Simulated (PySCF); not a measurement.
# C4H9ClO3Si: what the fields show

```xyz
18

C     2.6540   -0.7634    0.6164
O     1.2553   -0.8360    0.7049
Si    0.1069    0.0284   -0.0136
C     0.7853    1.4459   -1.1025
Cl    1.9307    2.4450   -0.1738
O    -0.9122   -0.8765   -0.9273
C    -2.1746   -0.9746   -0.3287
C    -2.2799    0.1332    0.7390
O    -0.9812    0.4997    1.1099
H     3.0608   -1.5691    1.2264
H     3.0114    0.1963    0.9900
H     2.9834   -0.8855   -0.4164
H     0.0187    2.1257   -1.4685
H     1.3406    1.0648   -1.9566
H    -2.2631   -1.9626    0.1322
H    -2.9415   -0.8637   -1.0980
H    -2.7905    1.0102    0.3283
H    -2.8130   -0.2116    1.6265
```

Geometry: GFN2-xTB.

The calculation used PBE0/pcSseg-1, SCF density, gas phase, non-relativistic (PySCF 2.14.0).

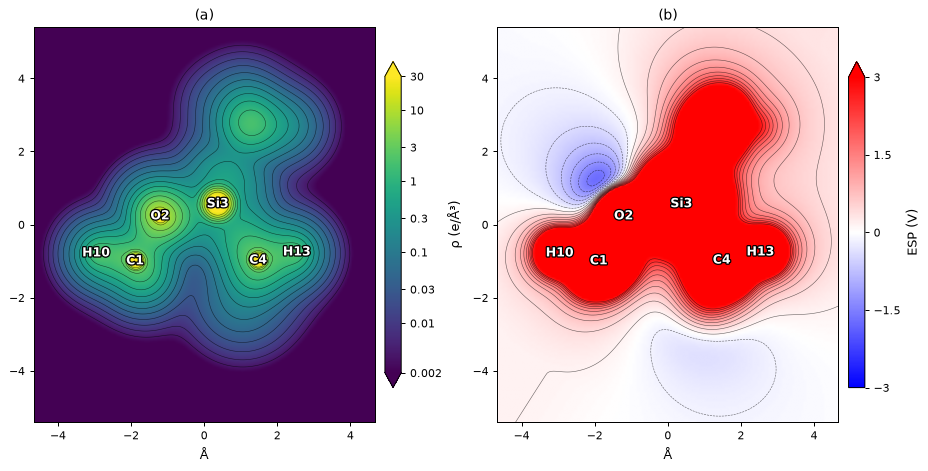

Figure 1. (a) total electron density; (b) molecular electrostatic potential on the plane of atoms O2, C1 and H10.

What do the fields say about this system?

The plane passes through C, O, Si and H nuclei. C–O (1.40 Å): the density is about 2 e/Å³ at the midpoint, with its minimum of 1.7 e/Å³ about 0.5 Å from C. Si–O (1.61 Å): the density is about 1.2 e/Å³ at the midpoint. C–Si (1.91 Å): ρ at the midpoint is about 0.94 e/Å³. C–H (1.09 Å): ρ at the midpoint is about 2 e/Å³. In this plane, outside the dense part of the molecule, the potential is most negative (−1.7 V) near O2.

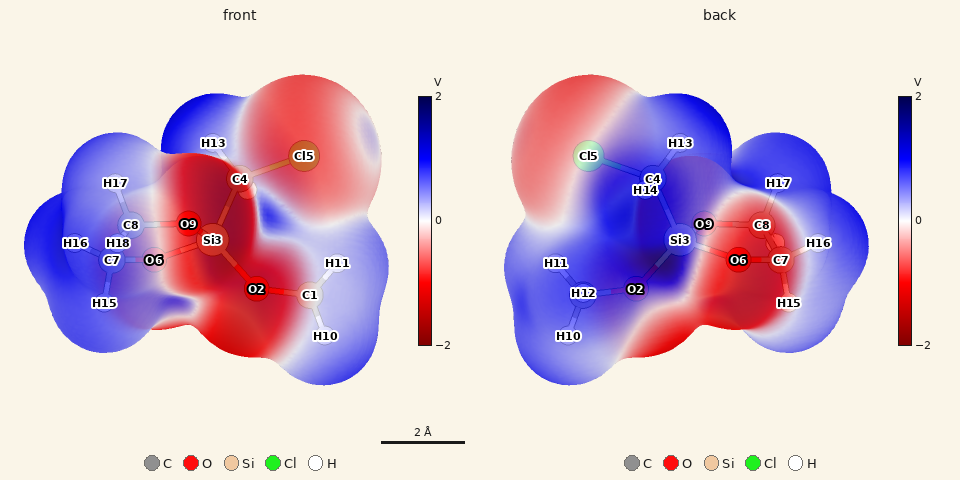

Figure 2. The electrostatic potential painted on the density surface at 0.002 e/bohr³, seen from the front and from behind; red is negative and blue positive.

Which sites attract a positive test charge, and which a negative one?

A positive charge is drawn to the negative regions and a negative charge to the positive ones. The most negative region (about −1.6 V) lies over O9, the most positive (about +1.4 V) over Si3. Cl5 shows a σ-hole: about +0.2 V at the tip opposite its bond, against about −0.5 V on its flanks. O9 is a likely acceptor of a hydrogen bond.

What dipole moment does the calculation give?

Its dipole moment is 1.78 D.

The PBE0/pcSseg-1 NMR shielding run behind this (18 atoms in its input) took 74 s (wall time) on one thread of Intel Xeon at 2.7 GHz, with a peak memory of 0.92 GiB. The host was shared, so the time is rough.
